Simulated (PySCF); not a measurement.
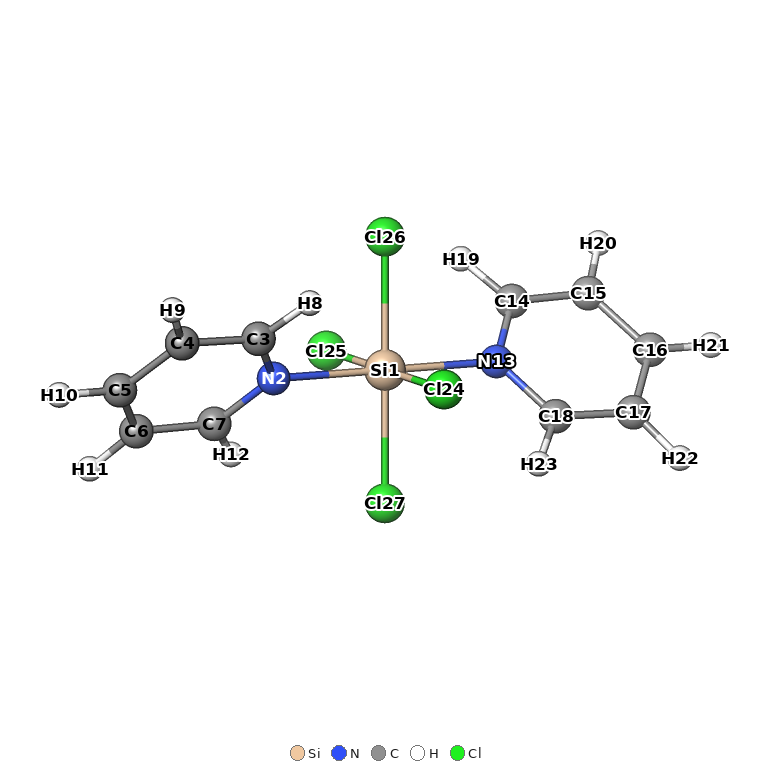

Computed geometry: PBE0-D3(BJ)/def2-SVP optimisation. No frequency run is at hand to confirm it as a minimum. Electric field gradients from the ground-state density, PBE0/pcSseg-1 (PySCF 2.14.0), non-relativistic apart from any core potentials.

Give the largest field-gradient component, the quadrupole coupling constant and the asymmetry for 14N at N2 (Q = 20.44 mb), 35Cl at Cl24 (Q = −81.7 mb), 2H at H8 (Q = 2.86 mb), 2H at H9 (Q = 2.86 mb).

| atom | V_zz (a.u.) | e²qQ/h (MHz) | η |
| --- | --- | --- | --- |
| N2 | −0.393 | −1.89 | 0.14 |
| Cl24 | 2.279 | −43.8 | 0.19 |
| H8 | 0.286 | 0.192 | 0.10 |
| H9 | 0.303 | 0.204 | 0.07 |

The PBE0/pcSseg-1 NMR shielding run behind this (27 atoms in its input) took 2.1 min of wall time on 2 threads of Intel Xeon 6975P-C, with a peak memory of 3.3 GiB. The host was shared, so the time is rough.
